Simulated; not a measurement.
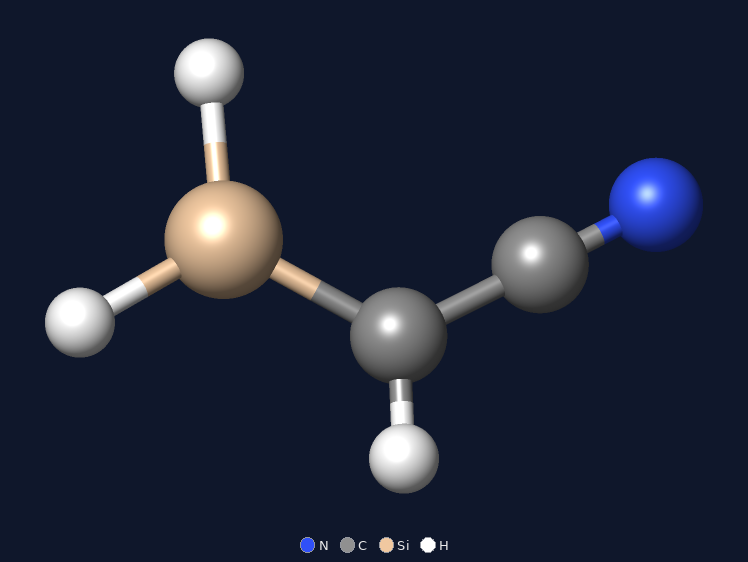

The geometry was computed by an optimisation with PBE0-D4/def2-TZVP. No frequency run is at hand to confirm it as a minimum. Properties computed with RKS PBE0-D4/def2-TZVPP.

**Give the dispersion correction at this level.**

−11.5 kJ/mol.

**Give the HOMO–LUMO gap at this level.**

4.72 eV.

**Estimate the HOMO energy (Kohn–Sham orbital).**

−7.23 eV.

The PBE0-D4/def2-TZVPP run behind this (7 atoms in its input) took 2.7 s of wall time on 2 threads of Arm Neoverse V1. The host was shared, so the time is rough. The program was a development build.
